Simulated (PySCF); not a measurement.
# C₅H₈O₂Si (SMILES CC#CCC(=O)O[SiH3]): what the fields show

Input file:

```
{"job": {"kind": "uv", "xc": "CAM-B3LYP", "basis": "def2-SVPD", "nstates": 8, "ntriplets": 3}, "charge": 0, "multiplicity": 1}
C      3.258961     0.792519     0.322429
C      2.091932    -0.058583     0.248012
C      1.144404    -0.790695     0.199306
C     -0.032277    -1.639385     0.116438
C     -1.139087    -0.823180    -0.520656
O     -1.432476    -0.863569    -1.684645
O     -1.749637    -0.026371     0.342015
Si    -2.955989     1.022715    -0.117343
H      3.812623     0.587966     1.238436
H      2.955985     1.839105     0.318928
H      3.908185     0.608952    -0.533155
H     -0.335216    -1.948979     1.119297
H      0.179449    -2.511627    -0.505750
H     -4.061808     0.260481    -0.685657
H     -3.238085     1.575020     1.199769
H     -2.414564     1.984575    -1.068834
```

Command:

```sh
OMP_NUM_THREADS=1 python probes_run.py task.json out
```

Geometry: GFN2-xTB.

Theory: CAM-B3LYP/def2-SVPD, SCF density, gas phase in PySCF 2.14.0.

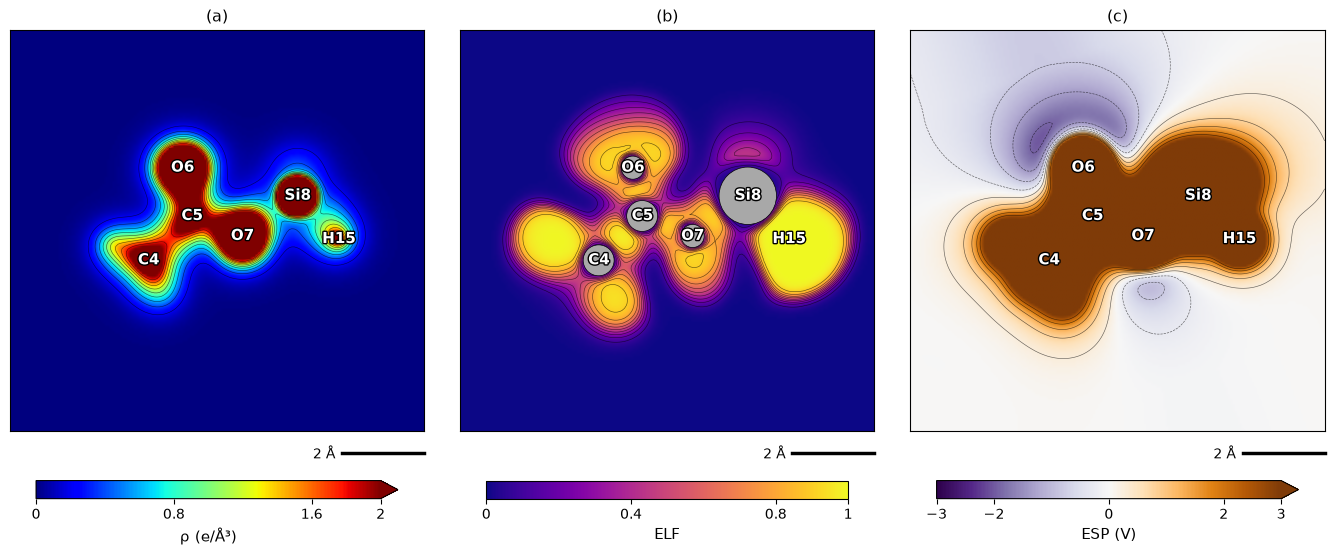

Figure 1. (a) total electron density; (b) electron localisation function; (c) electrostatic potential on the plane of atoms O7, Si8 and H15. Grey discs cover the atomic cores in the ELF map.

Question: What do the fields say about this system?

Answer: The section cuts through C, O, Si and H sites. C–O (1.20 Å): the density is about 3.4 e/Å³ at the midpoint; the ELF peaks at about 0.90 between the atoms (a multiple bond). Si–O (1.66 Å): the density is about 1.1 e/Å³ at the midpoint; the ELF peaks at about 0.90 between the atoms, as expected for a polar covalent bond. C–O (1.32 Å): the density is about 2.5 e/Å³ at the midpoint; the ELF peaks at about 0.90 between the atoms, as expected for a polar covalent bond. Si–H (1.46 Å): ρ at the midpoint is about 0.82 e/Å³; the ELF climbs to about 1 towards the hydrogen, as it does in any bond to H. The ELF also peaks beside O7 and O6, away from the bonds: lone-pair regions. In this plane, outside the dense part of the molecule, the potential is most negative (−2.0 V) near O6.

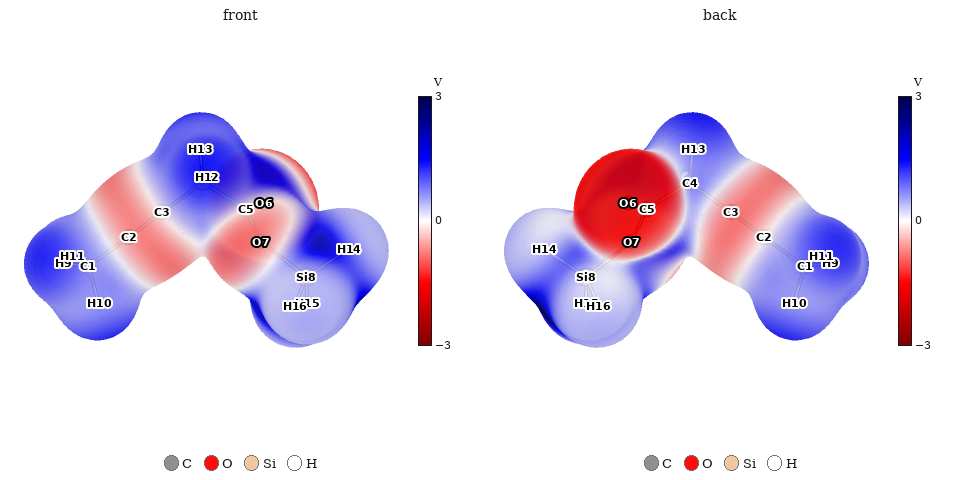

Figure 2. The molecular electrostatic potential painted on the density surface at 0.004 e/bohr³, seen from the front and from behind; red is negative and blue positive.

Question: Describe the electrostatic potential map.

Answer: The most negative region (about −1.8 V) lies over O6, the most positive (about +2.7 V) over Si8. O6 is a likely acceptor of a hydrogen bond.

Timing: the TDDFT CAM-B3LYP/def2-SVPD run behind this (16 atoms in its input) needed 2.6 min of wall time on one thread of Intel Xeon at 2.5 GHz, with a peak memory of 1.1 GiB. The host was shared, so the time is rough.
